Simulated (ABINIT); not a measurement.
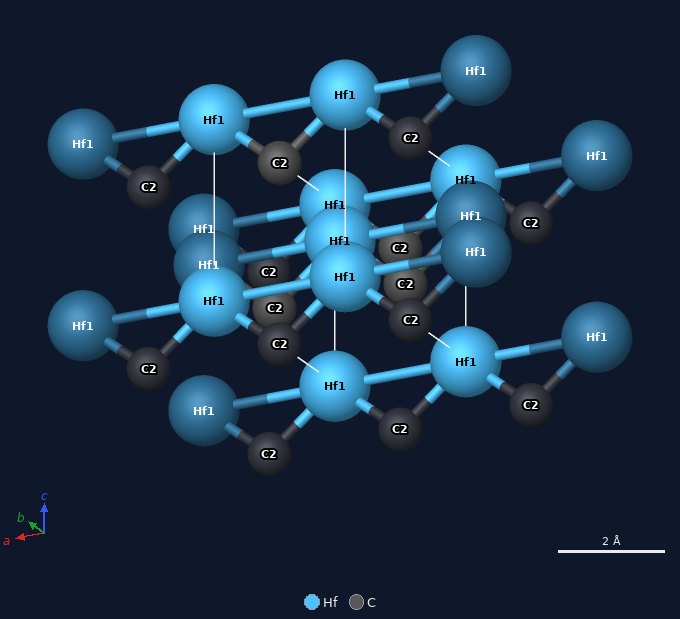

*The structure as given in the input (ball-and-stick view of the cell 2 times as large as that of the calculation, set on its symmetry axes, seen at an oblique angle; neighbours outside the cell are drawn fainter; atoms are numbered from 1 in the order of the input). An atom can appear more than once, as a periodic image.*

Berry calculation of HfC

The run: berry calculation of HfC (Imm2, 2 atoms in the cell). Method and program: Kohn-Sham DFT of a periodic cell, PBEsol, PseudoDojo NC SR PBEsol v0.4.1 standard, no spin polarisation (ABINIT 10.8.3).

The structure was built on a prototype by a generator; it need not be a known phase.

Output
```
.Version 10.8.3 of ABINIT
 Symmetries : space group Im m 2 (# 44); Bravais oI (body-center ortho.)
================================================================================
 Values of the parameters that define the memory need of the present run
     intxc =       0    ionmov =       0      iscf =       7    lmnmax =       8
     lnmax =       8     mgfft =      40  mpssoang =       4    mqgrid =    3001
     natom =       2  nloc_mem =       1    nspden =       1   nspinor =       1
    nsppol =       1      nsym =       4    n1xccc =    2501    ntypat =       2
    occopt =       1   xclevel =       2
       mpw =        2198          nfft =       64000          nkpt =         729
================================================================================
================================================================================

--------------------------------------------------------------------------------
------------- Echo of variables that govern the present computation ------------
--------------------------------------------------------------------------------
 -outvars: echo values of preprocessed input variables --------
            acell      1.8897261259E+00  1.8897261259E+00  1.8897261259E+00 Bohr
              amu      1.78490000E+02  1.20110000E+01
         berryopt          -1
          chkprim           0
      chksymtnons           0
           diemac      6.00000000E+00
             ecut      4.10000000E+01 Hartree
                       outvar_i_n : Printing only first  50 k-points.
              ixc     -116133
                       outvar_i_n : Printing only first  50 k-points.
           kptopt           3
         kptrlatt        9    0    0      0    9    0      0    0    9
          kptrlen      4.75079381E+01
            natom           2
            nband           8
            ngfft          40      40      40
             nkpt         729
            nstep          80
             nsym           4
           ntypat           2
           prtden           0
        prtebands           0
           prteig           0
            prtwf           0
            rprim     -1.3966732300E+00  2.4971805100E+00  1.8473367300E+00
                       1.3966732300E+00 -2.4971805100E+00  1.8473367300E+00
                       1.3966732300E+00  2.4971805100E+00 -1.8473367300E+00
          spgroup          44
           tolsym      1.00000000E-06
           tolvrs      1.00000000E-13
            typat      1  2
                       outvars : Printing only first  50 k-points.
           xangst      8.7849937009E-17 -1.4404329072E-16  3.6381886640E+00
                       1.1750094465E-16  2.4971805100E+00  6.6302699767E-01
            xcart      1.6601232113E-16 -2.7220236973E-16  6.8751801694E+00
                       2.2204460493E-16  4.7189872509E+00  1.2529394397E+00
             xred      9.8471183000E-01  9.8471183000E-01 -2.2623772285E-18
                       6.7945483000E-01  1.7945483000E-01  5.0000000000E-01
            znucl       72.00000    6.00000

================================================================================

 chkinp: Checking input parameters for consistency.

================================================================================
== DATASET  1 ==================================================================

--- !DatasetInfo
iteration_state: {dtset: 1, }
dimensions: {natom: 2, nkpt: 729, mband: 8, nsppol: 1, nspinor: 1, nspden: 1, mpw: 2198, }
cutoff_energies: {ecut:  41.0, pawecutdg:  -1.0, }
electrons: {nelect:   1.60000000E+01, charge:   0.00000000E+00, occopt:   1.00000000E+00, tsmear:   1.00000000E-02, }
meta: {optdriver: 0, ionmov: 0, optcell: 0, iscf: 7, paral_kgb: 0, }
...

 Real(R)+Recip(G) space primitive vectors, cartesian coordinates (Bohr,Bohr^-1):
 R(1)= -2.6393299  4.7189873  3.4909605  G(1)=  0.0000000  0.1059549  0.1432271
 R(2)=  2.6393299 -4.7189873  3.4909605  G(2)=  0.1894420  0.0000000  0.1432271
 R(3)=  2.6393299  4.7189873 -3.4909605  G(3)=  0.1894420  0.1059549  0.0000000
 Unit cell volume ucvol=  1.7391915E+02 bohr^3
 Angles (23,13,12)=  1.31578964E+02  8.56858145E+01  1.14303749E+02 degrees

 getcut: wavevector=  0.0000  0.0000  0.0000  ngfft=  40  40  40
         ecut(hartree)=     41.000   => boxcut(ratio)=   2.15694

--- Pseudopotential description ------------------------------------------------
- pspini: atom type   1  psp file is ./Hf.upf
  72.00000  12.00000  180301                  znucl, zion, pspdat
12 -116133 3 -1 1656                          pspcod,pspxc,lmax,lloc,mmax
     nproj     2     2     2     2

- pspini: atom type   2  psp file is ./C.upf
   6.00000   4.00000  180301                  znucl, zion, pspdat
12 -116133 1 -1 1248                          pspcod,pspxc,lmax,lloc,mmax
     nproj     2     2     0     0

   4.21438400E+02                                ecore*ucvol(ha*bohr**3)
--------------------------------------------------------------------------------

  initberry: for direction 1, nkstr =   9, nstr =     81
  initberry: for direction 2, nkstr =   9, nstr =     81
  initberry: for direction 3, nkstr =   9, nstr =     81

================================================================================

--- !BeginCycle
iteration_state: {dtset: 1, }
solver: {iscf: 7, nstep: 80, nline: 4, wfoptalg: 0, }
tolerances: {tolvrs: 1.00E-13, }
...

     iter   Etot(hartree)      deltaE(h)  residm     vres2
 ETOT  1  -62.070641776283    -6.207E+01 2.423E-01 1.440E+03
 ETOT  2  -62.074040015665    -3.398E-03 1.107E-01 1.681E+03
 ETOT  3  -62.299416968543    -2.254E-01 1.452E-02 1.061E+01
 ETOT  4  -62.302153086098    -2.736E-03 2.181E-02 7.858E-01
 ETOT  5  -62.302398422557    -2.453E-04 1.946E-03 1.381E-01
 ETOT  6  -62.302453620840    -5.520E-05 1.359E-03 1.593E-03
 ETOT  7  -62.302461946415    -8.326E-06 1.049E-04 2.479E-04
 ETOT  8  -62.302463911926    -1.966E-06 6.046E-05 3.113E-05
 ETOT  9  -62.302464432817    -5.209E-07 9.025E-06 2.348E-05
 ETOT 10  -62.302464578457    -1.456E-07 4.271E-06 8.210E-07
 ETOT 11  -62.302464618888    -4.043E-08 7.899E-07 9.038E-07
 ETOT 12  -62.302464630713    -1.182E-08 3.794E-07 4.186E-07
 ETOT 13  -62.302464634255    -3.543E-09 7.077E-08 3.059E-08
 ETOT 14  -62.302464635317    -1.062E-09 3.568E-08 4.882E-09
 ETOT 15  -62.302464635645    -3.278E-10 6.780E-09 4.485E-09
 ETOT 16  -62.302464635747    -1.024E-10 3.479E-09 1.070E-10
 ETOT 17  -62.302464635779    -3.191E-11 8.379E-10 3.222E-10
 ETOT 18  -62.302464635790    -1.085E-11 3.426E-10 2.618E-11
 ETOT 19  -62.302464635793    -3.354E-12 1.119E-10 6.680E-10
 ETOT 20  -62.302464635795    -1.329E-12 3.329E-11 2.475E-12
 ETOT 21  -62.302464635795    -9.237E-14 1.496E-11 2.424E-12
 ETOT 22  -62.302464635795    -3.055E-13 3.849E-12 1.924E-13
 ETOT 23  -62.302464635796    -8.455E-13 2.017E-12 6.136E-13
 ETOT 24  -62.302464635795     8.384E-13 5.133E-13 1.465E-12
 ETOT 25  -62.302464635795     5.969E-13 2.734E-13 1.124E-13
 ETOT 26  -62.302464635795    -2.842E-14 6.852E-14 6.044E-13
 ETOT 27  -62.302464635795     2.842E-14 3.717E-14 8.973E-15

 At SCF step   27       vres2   =  8.97E-15 < tolvrs=  1.00E-13 =>converged.

 Computing the polarization (Berry phase) for reciprocal vector:
  0.11111  0.00000  0.00000 (in reduced coordinates)
  0.00000  0.01177  0.01591 (in cartesian coordinates - atomic units)
 Number of strings:    81
 Number of k points in string:    9

 Summary of the results
 Electronic Berry phase     4.521883698E-01
            Ionic phase     5.343612800E-01
            Total phase     9.865496498E-01
    Remapping in [-1,1]     9.865496498E-01

           Polarization     3.183941486E-02 (a.u. of charge)/bohr^2
           Polarization     1.821684681E+00 C/m^2

 Computing the polarization (Berry phase) for reciprocal vector:
  0.00000  0.11111  0.00000 (in reduced coordinates)
  0.02105 -0.00000  0.01591 (in cartesian coordinates - atomic units)
 Number of strings:    81
 Number of k points in string:    9

 Summary of the results
 Electronic Berry phase     4.629670209E-01
            Ionic phase     5.343612800E-01
            Total phase     9.973283009E-01
    Remapping in [-1,1]     9.973283009E-01

           Polarization     2.414584691E-02 (a.u. of charge)/bohr^2
           Polarization     1.381498988E+00 C/m^2

 Computing the polarization (Berry phase) for reciprocal vector:
  0.00000  0.00000  0.11111 (in reduced coordinates)
  0.02105  0.01177 -0.00000 (in cartesian coordinates - atomic units)
 Number of strings:    81
 Number of k points in string:    9

 Summary of the results
 Electronic Berry phase     2.287347614E-10
            Ionic phase    -2.714852674E-17
            Total phase     2.287347343E-10
    Remapping in [-1,1]     2.287347343E-10

           Polarization     6.059075476E-12 (a.u. of charge)/bohr^2
           Polarization     3.466685874E-10 C/m^2

 Polarization in cartesian coordinates (a.u.):
 (the sum of the electronic and ionic Berry phase has been folded into [-1, 1])
     Electronic berry phase:        0.163572652E-03  -0.292459547E-03   0.183692900E-01
     Ionic:                         0.242858103E-17  -0.640642570E-17   0.214517391E-01
     Total:                         0.163572652E-03  -0.292459547E-03   0.398210290E-01

 Polarization in cartesian coordinates (C/m^2):
 (the sum of the electronic and ionic Berry phase has been folded into [-1, 1])
     Electronic berry phase:        0.935877105E-02  -0.167330047E-01   0.105099463E+01
     Ionic:                         0.138950696E-15  -0.366542149E-15   0.122735624E+01
     Total:                         0.935877105E-02  -0.167330047E-01   0.227835087E+01

 Cartesian components of stress tensor (hartree/bohr^3)
  sigma(1 1)= -5.37035250E-03  sigma(3 2)=  0.00000000E+00
  sigma(2 2)=  9.64671094E-04  sigma(3 1)=  0.00000000E+00
  sigma(3 3)= -1.72749032E-03  sigma(2 1)=  0.00000000E+00

--- !ResultsGS
iteration_state: {dtset: 1, }
comment   : Summary of ground state results
lattice_vectors:
- [ -2.6393299,   4.7189873,   3.4909605, ]
- [  2.6393299,  -4.7189873,   3.4909605, ]
- [  2.6393299,   4.7189873,  -3.4909605, ]
lattice_lengths: [   6.43597,    6.43597,    6.43597, ]
lattice_angles: [131.579,  85.686, 114.304, ] # degrees, (23, 13, 12)
lattice_volume:   1.7391915E+02
convergence: {deltae:  2.842E-14, res2:  8.973E-15, residm:  3.717E-14, diffor: null, }
etotal    :  -6.23024646E+01
entropy   :   0.00000000E+00
fermie    :   3.94300881E-01
cartesian_stress_tensor: # hartree/bohr^3
- [ -5.37035250E-03,   0.00000000E+00,   0.00000000E+00, ]
- [  0.00000000E+00,   9.64671094E-04,   0.00000000E+00, ]
- [  0.00000000E+00,   0.00000000E+00,  -1.72749032E-03, ]
pressure_GPa:   6.0148E+01
xred      :
- [  9.8471E-01,   9.8471E-01,  -2.2624E-18, Hf]
- [  6.7945E-01,   1.7945E-01,   5.0000E-01,  C]
cartesian_forces: # hartree/bohr
- [ -1.81056077E-18,   8.78408839E-18,   2.19398103E-01, ]
- [  1.81056077E-18,  -8.78408839E-18,  -2.19398103E-01, ]
force_length_stats: {min:   2.19398103E-01, max:   2.19398103E-01, mean:   2.19398103E-01, }
...

 Integrated electronic density in atomic spheres:
 ------------------------------------------------
 Atom  Sphere_radius  Integrated_density
    1        2.00000          8.76336874
    2        2.00000          4.37525434
================================================================================

 ----iterations are completed or convergence reached----

 Mean square residual over all n,k,spin=   13.660E-18; max=  37.171E-15
 reduced coordinates (array xred) for    2 atoms
       0.984711830000      0.984711830000     -0.000000000000
       0.679454830000      0.179454830000      0.500000000000
 rms dE/dt=  7.6591E-01; max dE/dt=  7.6591E-01; dE/dt below (all hartree)
    1      -0.765910120030     -0.765910120030      0.765910120030
    2       0.765910096273      0.765910096273     -0.765910096273

 cartesian coordinates (angstrom) at end:
    1      0.00000000000000    -0.00000000000000     3.63818866404903
    2      0.00000000000000     2.49718051000000     0.66302699766981

 cartesian forces (hartree/bohr) at end:
    1     -0.00000000000000     0.00000000000000     0.21939810321371
    2      0.00000000000000    -0.00000000000000    -0.21939810321371
 frms,max,avg= 1.2666955E-01 2.1939810E-01   0.000E+00  0.000E+00  3.403E-09 h/b

 cartesian forces (eV/Angstrom) at end:
    1     -0.00000000000000     0.00000000000000    11.28190407528415
    2      0.00000000000000    -0.00000000000000   -11.28190407528415
 frms,max,avg= 6.5136104E+00 1.1281904E+01   0.000E+00  0.000E+00  1.750E-07 e/A
 length scales=  1.889726125908  1.889726125908  1.889726125908 bohr
              =  1.000000000000  1.000000000000  1.000000000000 angstroms
 Fermi (or HOMO) energy (hartree) =   0.39430   Average Vxc (hartree)=  -0.45835
 Eigenvalues (hartree) for nkpt= 729  k points:
 kpt#   1, nband=  8, wtk=  0.00137, kpt=  0.0000  0.0000  0.0000 (reduced coord)
  -1.83892   -0.69783   -0.68844   -0.67796   -0.03746    0.24059    0.27991    0.34856
 prteigrs : prtvol=0 or 1, do not print more k-points.

--- !EnergyTerms
iteration_state     : {dtset: 1, }
comment             : Components of total free energy in Hartree
kinetic             :  1.92518395427283E+01
hartree             :  8.55423205065688E+00
xc                  : -1.64748329516699E+01
Ewald energy        : -4.53171115054887E+01
psp_core            :  2.42318571575107E+00
local_psp           : -3.31551692669032E+01
non_local_psp       :  2.41539177913095E+00
total_energy        : -6.23024646357946E+01
total_energy_eV     : -1.69533642928118E+03
band_energy         : -6.08752645172299E+00
...

 Cartesian components of stress tensor (hartree/bohr^3)
  sigma(1 1)= -5.37035250E-03  sigma(3 2)=  0.00000000E+00
  sigma(2 2)=  9.64671094E-04  sigma(3 1)=  0.00000000E+00
  sigma(3 3)= -1.72749032E-03  sigma(2 1)=  0.00000000E+00

-Cartesian components of stress tensor (GPa)         [Pressure=  6.0148E+01 GPa]
- sigma(1 1)= -1.58001225E+02  sigma(3 2)=  0.00000000E+00
- sigma(2 2)=  2.83816034E+01  sigma(3 1)=  0.00000000E+00
- sigma(3 3)= -5.08245200E+01  sigma(2 1)=  0.00000000E+00

== END DATASET(S) ==============================================================
================================================================================

 -outvars: echo values of variables after computation  --------
            acell      1.8897261259E+00  1.8897261259E+00  1.8897261259E+00 Bohr
           etotal     -6.2302464636E+01
            fcart     -1.8105607719E-18  8.7840883923E-18  2.1939810321E-01
                       1.8105607719E-18 -8.7840883923E-18 -2.1939810321E-01
            rprim     -1.3966732300E+00  2.4971805100E+00  1.8473367300E+00
                       1.3966732300E+00 -2.4971805100E+00  1.8473367300E+00
                       1.3966732300E+00  2.4971805100E+00 -1.8473367300E+00
           strten     -5.3703524972E-03  9.6467109368E-04 -1.7274903236E-03
                       0.0000000000E+00  0.0000000000E+00  0.0000000000E+00
           xangst      8.7849937009E-17 -1.4404329072E-16  3.6381886640E+00
                       1.1750094465E-16  2.4971805100E+00  6.6302699767E-01
             xred      9.8471183000E-01  9.8471183000E-01 -2.2623772285E-18
                       6.7945483000E-01  1.7945483000E-01  5.0000000000E-01
 Calculation completed.
```

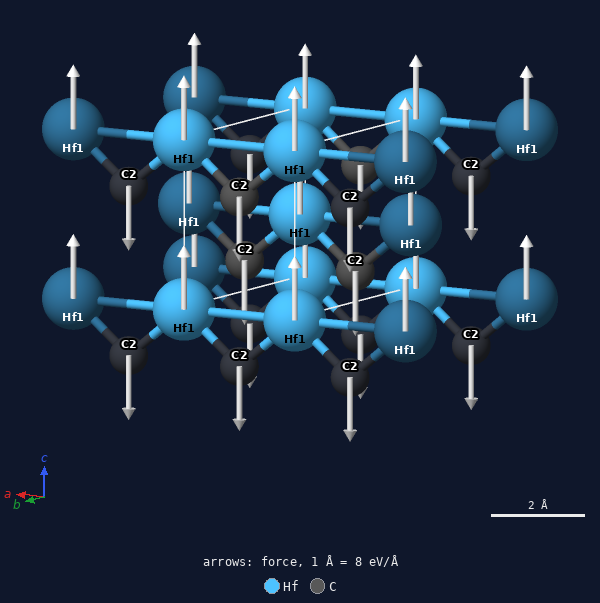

*Forces on the atoms as white arrows (ball-and-stick view of the cell 2 times as large as that of the calculation, set on its symmetry axes, seen at an oblique angle; neighbours outside the cell are drawn fainter; atoms are numbered from 1 in the order of the input).*

The largest act on Hf1 (11.28 eV/Å); C2 (11.28 eV/Å). The geometry is not a stationary point of this energy.

This output came from the following input.

Input
```
# Pseudopotentials
pp_dirpath "./"
pseudos "Hf.upf, C.upf"

# Structure
acell 3*1.0 Angstrom
rprim
    -1.3966732300     2.4971805100     1.8473367300
     1.3966732300    -2.4971805100     1.8473367300
     1.3966732300     2.4971805100    -1.8473367300
ntypat 2
znucl 72 6
natom 2
typat 1 2
chkprim 0
chksymtnons 0
tolsym 1.0e-6
xred
   0.9847118300   0.9847118300            0.0
   0.6794548300   0.1794548300            1/2

# Plane-wave basis
ecut 1115.666836 eV

# k points
kptopt 3
ngkpt 9 9 9
nshiftk 1
shiftk 0.0 0.0 0.0
istwfk *1

# Exchange and correlation
ixc -116133

# Bands and occupations
nband 8
occopt 1

# SCF cycle
nstep 80
diemac 6.0
tolvrs 1.0e-13

# Output
iomode 3
prteig 0
prtebands 0
prtwf 0
prtden 0

# Berry phase
berryopt -1
rfdir 1 1 1
```

Run as:
```bash
abinit run.abi > log 2>&1
```

Summary

```json
{"quantity": "outcome", "value": "converged"}
{"quantity": "space group (tolerance 0.01 Å)", "value": "Imm2 (44)"}
{"quantity": "electrons treated", "value": "16"}
{"quantity": "free energy", "value": "−1695.3364 eV"}
{"quantity": "Fermi energy", "value": "10.729 eV"}
{"quantity": "pressure", "value": "60.15 GPa"}
{"quantity": "largest force (length of the vector)", "value": "11.282 eV/Å"}
{"quantity": "hardware", "value": "1 thread of Arm Neoverse V1, 24 GiB of memory available, shared host"}
{"quantity": "wall time", "value": "19 min"}
{"quantity": "peak memory", "value": "0.33 GiB"}
```

Spin–orbit coupling is left out, which matters for Hf.
